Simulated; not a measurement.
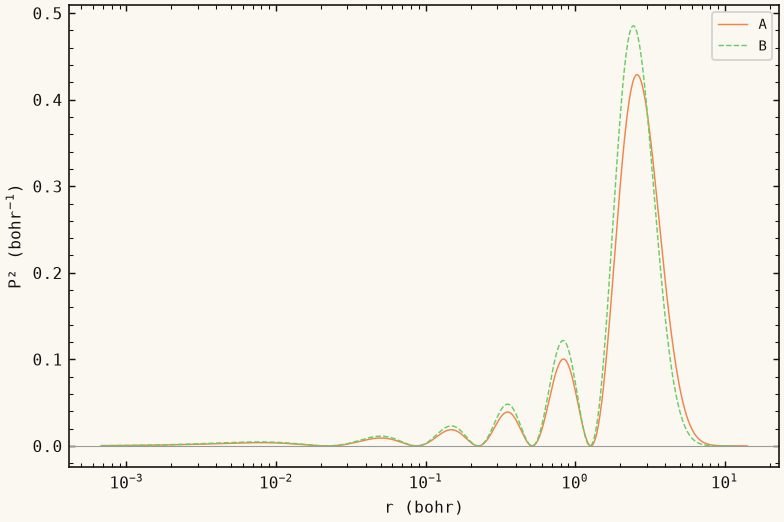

The neutral tungsten atom was computed in two configurations: [Xe] 4f14 5d1 6s2 6p3; [Xe] 4f14 5d3 6s2 6p1. Computed with the in-house radial solver: scalar-relativistic Kohn-Sham, r2SCAN, spin-unpolarised, spherical densities, finite nucleus.

The plot shows P² of the 6s orbital in both runs (large components where relativistic).

### Assign A and B.

A is [Xe] 4f14 5d3 6s2 6p1 (⟨r⟩ = 3.05 bohr, eigenvalue −7.61 eV); B is [Xe] 4f14 5d1 6s2 6p3 (⟨r⟩ = 2.81 bohr, eigenvalue −10.7 eV). The orbital is smaller where the other electrons screen the nucleus less.

Of two timed runs behind this, the shorter needed 0.16 s of wall time and the longer 0.17 s, on one thread (processor not recorded).
